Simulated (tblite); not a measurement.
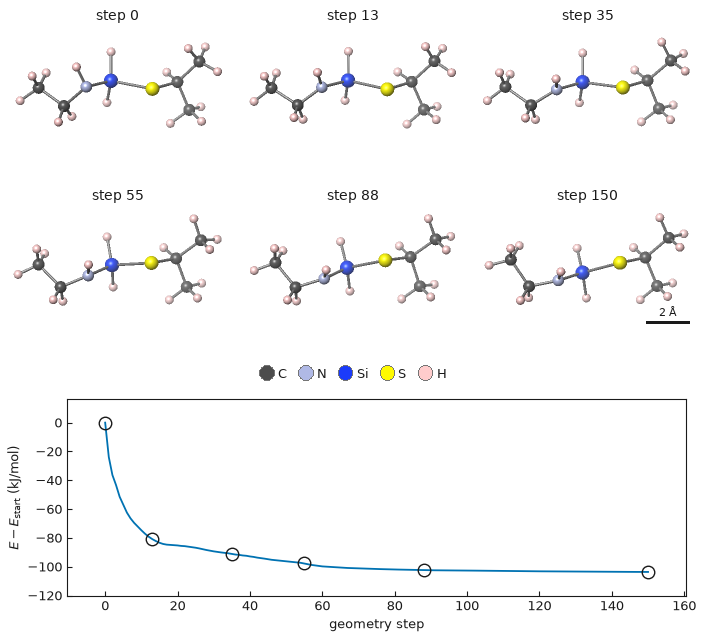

Frames of a relaxation of C$_{5}$H$_{15}$NSSi, marked on the history of the run. The picture is a ball-and-stick view, seen at a tilt.

Method: tblite, GFN2-xTB geometry optimisation, gas phase. 

Describe the path.

Answer. After 150 geometry steps the energy has fallen by 103.6 kJ/mol. The largest move after the best rigid fit is that of an H atom, 1.43 Å. By element the largest moves are H 1.43 Å, N 0.71 Å, Si 0.59 Å, C 0.41 Å, S 0.32 Å. Among the contacts that change: N–Si 1.784 → 1.703 Å, H–N 1.056 → 1.009 Å, C–H 1.134 → 1.095 Å, C–H 1.117 → 1.087 Å. Among the angles between lasting bonds that change: C–N–Si 109.1° → 122.3°, Si–N–H 105.8° → 118.6°, C–C–N 106.5° → 113.2°. Among other motions, groups turn about C–C by about 30°, C–S by about 25°. The run took 1.6 s on 1 thread of Arm Neoverse V1, on a shared host. From step 0 to 13: an H atom moves most (0.48 Å), energy −80.8 kJ/mol. From step 13 to 35: an H atom moves most (0.41 Å), energy −10.3 kJ/mol. From step 35 to 55: an H atom moves most (0.38 Å), energy −6.66 kJ/mol. From step 55 to 88: an H atom moves most (0.31 Å), energy −4.61 kJ/mol. From step 88 to 150: an H atom moves most (0.38 Å), energy −1.28 kJ/mol.
